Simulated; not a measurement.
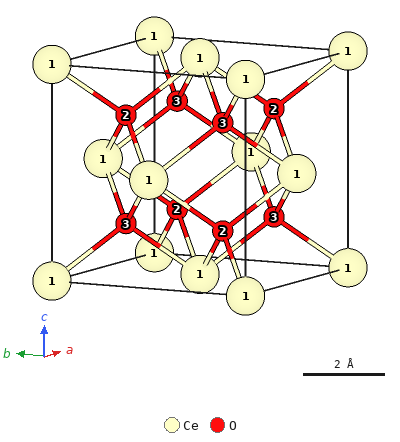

*The input geometry (ball-and-stick view of the cell 4 times as large as that of the calculation, set on its symmetry axes, seen at an oblique angle; atoms are numbered from 1 in the order of the input).*

# Single-point calculation, with input and output: CeO$_{2}$

CeO$_{2}$ (Fm-3m, 3 atoms in the cell), computed with DFT PBE+U, scalar-relativistic, plane waves, PAW, Ueff = 4 eV on Ce f, no spin polarisation.

The structure was built on a prototype by a generator; it need not be a known phase. Figures and captions count atoms from 1; the log counts them from 0 in places.

**Output**
```
Ce: projections on atomic orbitals take those of the free atom [Kr 4d10] 4f1 5s2 5p6 5d1 6s2, of charge +0.00 (hamiltonian.pseudopotentials.projection_atoms); the dataset's partial waves leave at most 1.4e-5 of an orbital's norm unspanned inside its sphere
O: projections on atomic orbitals take those of the free atom [He] 2s2 2p4, of charge +0.00 (hamiltonian.pseudopotentials.projection_atoms); the dataset's partial waves leave at most 1.9e-8 of an orbital's norm unspanned inside its sphere
band count auto-derived: 22, from the close of a first SCF at 16 (N_el = 24.0; filled up to band 12; 16 by the electrons, moments and atoms)
Engine: dft, aarch64-unknown-linux-gnu
Pseudopotentials: kind: paw
Pseudopotential: Ce, paw, valence charge 12, recommended cutoff 420 eV (normal), Ce.paw
Pseudopotential: O, paw, valence charge 6, recommended cutoff 420 eV (normal), O.paw
Functional definition: PBE
  parameter kappa = 0.804
  parameter beta = 0.06672455060314922
  exchange = pbe_x(kappa = kappa, mu = beta*pi^2/3)
  correlation = pbe_c(beta = beta)
Crystal: 3 atoms, lattice volume = 39.975 Å³
Basis set: ecut = 420 eV, 749 PW (Γ), exchange–correlation on 54×54×54 points (8 copies of the dense FFT grid, shifted against one another)
Bands: 16, of which v1, the nominal top of the filled ones, is band 12 counted from 1 (11 counted from 0)
Symmetry: 48 space group operations
Space group: Fm-3m (ITA 225), of the structure as read, at distance tolerance 3.4e-5 Å
k-points: 16 of 216
Non-local potential: Ce, projectors of the file, l = 0: 3, l = 1: 2, l = 2: 2, l = 3: 3
Non-local potential: O, projectors of the file, l = 0: 2, l = 1: 2, l = 2: 1
PAW form: soft (Blöchl's): semilocal exchange-correlation on the pseudo side does not see the compensation charge
PAW one-centre angular grid: Ce, 590 points (default); XC on 64 Gauss nodes
PAW one-centre angular grid: O, 110 points (default); XC on 64 Gauss nodes
Initial density: superposition of atomic densities (chi_scale 0.1, normalization cell, long waves kept (reshape's long-wave potential 0.00 eV rms))
Initial wavefunctions: pseudopotential atomic-orbital guess
Functional: x = pbe(κ = 0.804, μ = 0.2195149727645171), c = pbe(β = 0.06672455060314922)
SCF iter   1: F=—  HF=-7718.255646 eV  |F-HF|=—  |Δ(HF+E_count)|=         —  Δρ=2.17e-1  dr2=1.12e1  ethr=3.10e-3  ⟨swp⟩=4.5  Hψ=1221  notcnv=0
preconditioner: auto → none  [insulator: Δε(μ)=5.884 eV  Ē_g=15.077 eV  σ=0.100 eV  W_gap=1.00  n_scr=14 (ndim 8)  ℏωp=27.5 eV  f_vac=0.002  D(μ)=0.00/eV (n_scr^D=0)  ε∞_Penn≈4.3]
SCF iter   2: F=—  HF=-7718.609652 eV  |F-HF|=—  |Δ(HF+E_count)|=   3.54e-1  Δρ=4.52e-1  dr2=9.89e1  ethr=3.10e-3  ⟨swp⟩=5.6  Hψ=962  notcnv=0  recentre
SCF iter   3: F=—  HF=-7716.617399 eV  |F-HF|=—  |Δ(HF+E_count)|=    1.99e0  Δρ=1.66e-1  dr2=7.27e0  ethr=3.10e-3  ⟨swp⟩=5.8  Hψ=1202  notcnv=0  defer=1
SCF iter   4: F=—  HF=-7715.100291 eV  |F-HF|=—  |Δ(HF+E_count)|=    1.52e0  Δρ=1.16e-1  dr2=3.00e0  ethr=3.10e-3  ⟨swp⟩=4.7  Hψ=814  notcnv=0  defer=4
SCF iter   5: F=—  HF=-7714.261531 eV  |F-HF|=—  |Δ(HF+E_count)|=   8.39e-1  Δρ=4.09e-2  dr2=2.57e-1  ethr=3.10e-3  ⟨swp⟩=4.9  Hψ=771  notcnv=0  defer=2
SCF iter   6: F=—  HF=-7714.200094 eV  |F-HF|=—  |Δ(HF+E_count)|=   6.14e-2  Δρ=9.81e-3  dr2=9.39e-3  ethr=1.07e-3  ⟨swp⟩=3.9  Hψ=634  notcnv=0
SCF iter   7: F=—  HF=-7714.207048 eV  |F-HF|=—  |Δ(HF+E_count)|=   6.95e-3  Δρ=6.89e-3  dr2=1.73e-2  ethr=3.91e-5  ⟨swp⟩=3.0  Hψ=557  notcnv=0
SCF iter   8: F=—  HF=-7714.209401 eV  |F-HF|=—  |Δ(HF+E_count)|=   2.35e-3  Δρ=8.95e-3  dr2=3.63e-2  ethr=3.91e-5  ⟨swp⟩=2.2  Hψ=356  notcnv=0
SCF iter   9: F=—  HF=-7714.206139 eV  |F-HF|=—  |Δ(HF+E_count)|=   3.26e-3  Δρ=6.16e-3  dr2=1.70e-2  ethr=3.91e-5  ⟨swp⟩=2.2  Hψ=362  notcnv=0
SCF iter  10: F=—  HF=-7714.203324 eV  |F-HF|=—  |Δ(HF+E_count)|=   2.81e-3  Δρ=5.43e-4  dr2=1.47e-4  ethr=3.91e-5  ⟨swp⟩=3.2  Hψ=527  notcnv=0
SCF iter  11: F=—  HF=-7714.203304 eV  |F-HF|=—  |Δ(HF+E_count)|=   2.02e-5  Δρ=1.38e-4  dr2=7.67e-6  ethr=6.13e-7  ⟨swp⟩=2.9  Hψ=443  notcnv=0
SCF iter  12: F=—  HF=-7714.203308 eV  |F-HF|=—  |Δ(HF+E_count)|=   4.18e-6  Δρ=1.36e-5  dr2=7.62e-8  ethr=4.17e-10  ⟨swp⟩=8.9  Hψ=1869  notcnv=0
SCF iter  13: F=-7714.203308 eV  HF=-7714.203308 eV  |F-HF|=2.53e-9  |Δ(HF+E_count)|=   9.55e-9  Δρ=2.62e-6  dr2=2.86e-9  ethr=3.17e-10  ⟨swp⟩=3.0  Hψ=962  notcnv=0
SCF 1, on 16 bands, converged in 13 iterations: F = -7714.203308 eV; the run's SCF on all bands comes behind
  greatest PAW one-centre occupation: 0.992 electrons in one spin orbital (limit 2), on the Ce atom at site 0 (counted from 0), in its partial waves of l = 0
The result of the SCF on 16 bands, without a stress, told ahead of the SCF on all bands, whose result is the run's:
SCF converged after 13 iterations
Free energy (F): -7714.203308 eV
Harris-Foulkes:  -7714.203308 eV  (|F-HF|=2.53e-9)
Internal energy: -7714.203308 eV  (E = F + TS)
E sigma→0 (E₀):  -7714.203308 eV
Fermi energy:    12.403198 eV
--- Per-component energies (eV) ---
  E_band       = 26.838966
  E_kinetic    = 745.802404
  E_local      = -921.977804  (includes V_loc(G=0)·N_el)
  E_nonlocal   = 20.717177
  E_hartree    = 328.765003
  E_xc         = -382.913867
  E_vxc        = -451.425694  (∫ρ·V_xc dr)
  E_hubbard    = 1.428718  (on-site DFT+U / exact-exchange correction)
  E_vhub       = 1.306570  (the Hubbard potential's part of the band-sum identity)
  E_paw        = -5781.916721  (= ΣΔE_a)
  E_vpaw       = -25.118442  (= ΣTr[D̂ρ^β])
  E_aug_tail   = 0.004864  (compensation charges beyond the density's cutoff)
  E_ewald      = -1724.113082
  E_smearing   = -0.000000  (= −TS)
  E_closure    = 0.000000  (closes the sum)
  Σ components = -7714.203308   (vs F -7714.203308, Δ=0.00e0)
--- Forces (eV/Å), atoms counted from 1 ---
  atom   1  Ce    -0.00000000     0.00000000     0.00000000
  atom   2  O     -0.00000000    -0.00000000    -0.00000000
  atom   3  O     -0.00000000     0.00000000    -0.00000000
  max |Σ_I F_I| component: 3.70e-17 eV/Å
--- Band table (eV; the first three rows and the last of 16) ---
  k-point 0: bands = ["-22.0294", "-5.0670", "-4.1614", "-4.1614", "-4.1614", "-4.0112", "7.3555", "7.3555", "7.3555", "10.8476", "10.8476", "10.8476", "13.7511", "13.9950", "13.9950", "13.9950"]
  k-point 1: bands = ["-21.9844", "-6.0886", "-4.2633", "-4.2169", "-4.2169", "-3.0395", "7.6034", "7.6034", "8.0291", "10.5694", "10.7055", "10.7055", "13.7852", "13.9617", "13.9617", "13.9968"]
  k-point 2: bands = ["-21.8923", "-7.0819", "-4.6917", "-4.3234", "-4.3234", "-1.8366", "8.0562", "8.0562", "9.3348", "10.1991", "10.5585", "10.5585", "13.7719", "13.8688", "13.8688", "13.9992"]
  k-point 15: bands = ["-21.7828", "-7.4005", "-6.3506", "-4.7111", "-2.9152", "-1.3622", "7.8879", "9.3462", "10.1373", "10.3218", "10.5344", "10.7068", "13.6942", "13.7828", "13.8245", "13.9241"]
Bands: 22, of which v1, the nominal top of the filled ones, is band 12 counted from 1 (11 counted from 0)
Initial density: handed on by an earlier stage of this run
iter 1 solved again at ethr=8.32e-9 eV; its pass at ethr=3.10e-3 eV (dr2=2.00e-6 eV) is discarded
SCF iter   1: F=—  HF=-7714.203308 eV  |F-HF|=—  |Δ(HF+E_count)|=         —  Δρ=2.76e-6  dr2=3.17e-9  ethr=8.32e-9  ⟨swp⟩=3.4  Hψ=2799  notcnv=0
preconditioner: auto → none  [insulator: Δε(μ)=2.392 eV  Ē_g=12.087 eV  σ=0.100 eV  W_gap=1.00  n_scr=14 (ndim 8)  ℏωp=27.5 eV  f_vac=0.037  D(μ)=0.00/eV (n_scr^D=0)  ε∞_Penn≈6.2]
SCF iter   2: F=-7714.203308 eV  HF=-7714.203308 eV  |F-HF|=1.64e-8  |Δ(HF+E_count)|=   1.26e-7  Δρ=6.10e-6  dr2=1.71e-8  ethr=1.32e-11  ⟨swp⟩=7.0  Hψ=1354  notcnv=0
SCF 2 converged in 2 iterations: F = -7714.203308 eV  dr2 = 1.71e-8
```

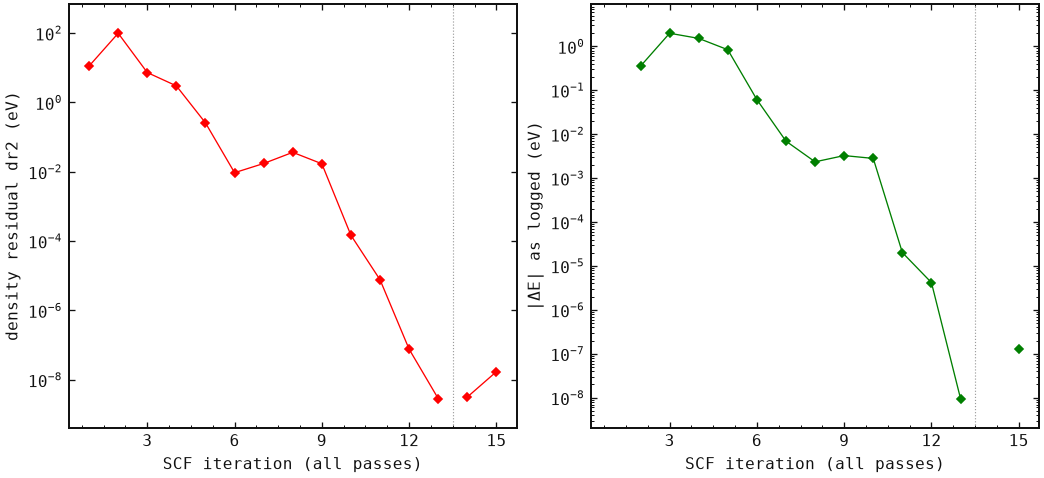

*Convergence of the self-consistent field: density residual dr2 and size of the energy change against the SCF iteration. The dotted line parts a first SCF on fewer bands from the closing SCF on all bands, which starts from the first one's density.*

The passes take 13 and 2 iterations.

```
SCF converged after 15 iterations (13 of them on 16 bands)
Free energy (F): -7714.203308 eV
Harris-Foulkes:  -7714.203308 eV  (|F-HF|=1.64e-8)
Internal energy: -7714.203308 eV  (E = F + TS)
E sigma→0 (E₀):  -7714.203308 eV
Fermi energy:    12.403158 eV
--- Per-component energies (eV) ---
  E_band       = 26.838988
  E_kinetic    = 745.801466
  E_local      = -921.977496  (includes V_loc(G=0)·N_el)
  E_nonlocal   = 20.719121
  E_hartree    = 328.763797
  E_xc         = -382.913545
  E_vxc        = -451.425270  (∫ρ·V_xc dr)
  E_hubbard    = 1.428795  (on-site DFT+U / exact-exchange correction)
  E_vhub       = 1.306649  (the Hubbard potential's part of the band-sum identity)
  E_paw        = -5781.917228  (= ΣΔE_a)
  E_vpaw       = -25.119008  (= ΣTr[D̂ρ^β])
  E_aug_tail   = 0.004864  (compensation charges beyond the density's cutoff)
  E_ewald      = -1724.113082
  E_smearing   = -0.000000  (= −TS)
  E_closure    = -0.000000  (closes the sum)
  Σ components = -7714.203308   (vs F -7714.203308, Δ=0.00e0)
--- Forces (eV/Å), atoms counted from 1 ---
  atom   1  Ce     0.00000000    -0.00000000    -0.00000000
  atom   2  O      0.00000000     0.00000000     0.00000000
  atom   3  O      0.00000000     0.00000000    -0.00000000
  max |Σ_I F_I| component: 1.39e-17 eV/Å
--- Stress (GPa, compression-positive) ---
        4.424610      -0.000000      -0.000000
        0.000000       4.424610      -0.000000
       -0.000000       0.000000       4.424610
  P = ⅓ Tr σ = 4.4246 GPa (44.246 kbar)
--- Band table (eV; the first three rows and the last of 16) ---
  k-point 0: bands = ["-22.0294", "-5.0669", "-4.1615", "-4.1615", "-4.1615", "-4.0112", "7.3555", "7.3555", "7.3555", "10.8476", "10.8476", "10.8476", "13.7510", "13.9948", "13.9948", "13.9948", "14.3856", "14.3856", "14.3856", "16.8835", "16.8835", "18.0627"]
  k-point 1: bands = ["-21.9845", "-6.0886", "-4.2633", "-4.2169", "-4.2169", "-3.0395", "7.6034", "7.6034", "8.0291", "10.5694", "10.7056", "10.7056", "13.7851", "13.9616", "13.9616", "13.9967", "14.2028", "14.2793", "14.2793", "17.2492", "17.2492", "18.8058"]
  k-point 2: bands = ["-21.8924", "-7.0820", "-4.6917", "-4.3235", "-4.3235", "-1.8366", "8.0562", "8.0562", "9.3348", "10.1991", "10.5586", "10.5586", "13.7718", "13.8687", "13.8687", "13.9991", "14.0006", "14.2637", "14.2637", "17.6176", "17.6176", "19.3769"]
  k-point 15: bands = ["-21.7829", "-7.4005", "-6.3506", "-4.7111", "-2.9152", "-1.3622", "7.8880", "9.3463", "10.1373", "10.3218", "10.5344", "10.7068", "13.6941", "13.7826", "13.8244", "13.9240", "14.1043", "14.1188", "14.3641", "17.1249", "18.5254", "19.4199"]
Occupation matrices written to [file]
```

This output came from the following input.

**Input file**
```yaml
crystal:
  lattice:
    - [0.0, 2.71384724, 2.71384724]
    - [2.71384724, 0.0, 2.71384724]
    - [2.71384724, 2.71384724, 0.0]
  atoms:
    - { symbol: Ce, position: [0.0, 0.0, 0.0] }
    - { symbol: O, position: [0.25, 0.25, 0.25] }
    - { symbol: O, position: [0.75, 0.75, 0.75] }
basis:
  ecutwfc: 420
kpoints:
  mp_grid: { grid: [6, 6, 6] }
hamiltonian:
  xc: pbe
  hubbard: { sites: [{ species: Ce, l: f, u_eff: 4.0 }] }
scf:
  occupations: { method: gaussian, width: 0.1 }
output:
  forces: true
  stress: true
  eigenvalues: true
```

Command:
```bash
dft run input.yaml --threads 8 --pin off --max-ram 14336MiB --backend cpu --events-out ev --progress --plain --runs-dir out
```

**Results in brief**

- outcome: converged
- space group (tolerance 0.01 Å): Fm-3m (225)
- electrons treated: 24
- free energy: −7714.2033 eV
- Fermi energy: 12.403 eV
- gap on the k-point mesh: 2.39 eV
- pressure: 4.42 GPa
- largest force (length of the vector): under 0.001 eV/Å
- hardware: 8 threads of Arm Neoverse V1, 24 GiB of memory available, shared host
- wall time: 0.92 s (CPU time 4.4 s)
- peak memory: 0.35 GiB

**Notes**

DFT+U on an f shell has many self-consistent states, and spin–orbit coupling is left out here.
